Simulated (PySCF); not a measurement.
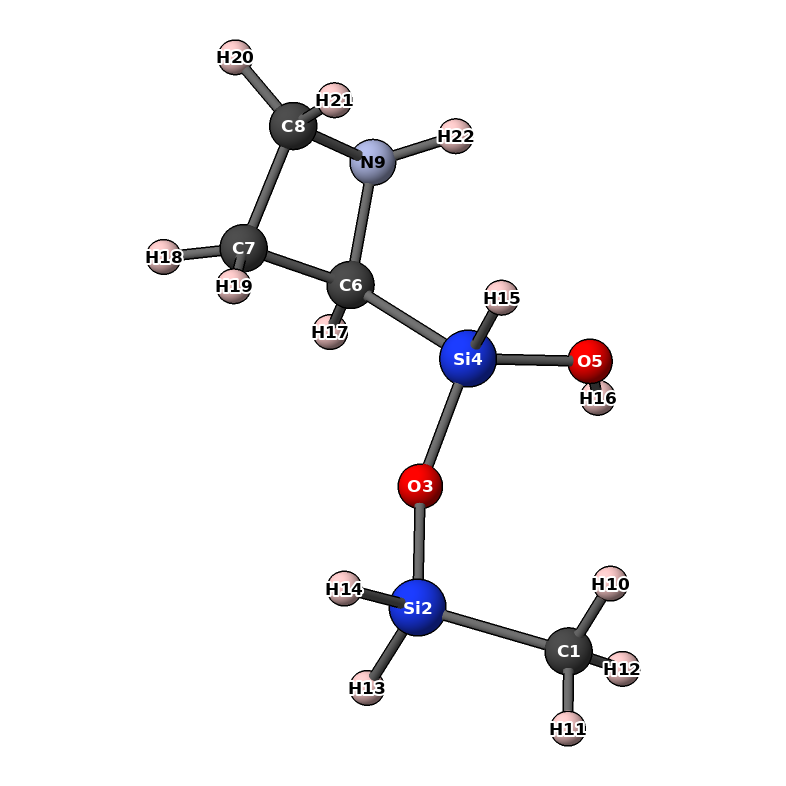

The questions are on isotropic NMR shieldings of the Si atoms. Computed geometry: GFN2-xTB optimisation. No frequency run is at hand to confirm it as a minimum. Level of theory: GIAO PBE0/pcSseg-1 NMR shielding, non-relativistic, gas phase (PySCF 2.14.0).

List the isotropic NMR shieldings of the Si atoms.

| atom | σ (ppm) |
| --- | --- |
| Si2 | 370.1 |
| Si4 | 386.1 |

The geometry is semi-empirical. Around Si such bond lengths and angles can be off by a tenth of an ångström or more and by several degrees, and values that hang on the shape move with them.

The PBE0/pcSseg-1 NMR shielding run behind this (22 atoms in its input) needed 94 s of wall time on one thread of Intel Xeon at 2.7 GHz, with a peak memory of 1.1 GiB. The host was shared with other jobs, which can slow a run.
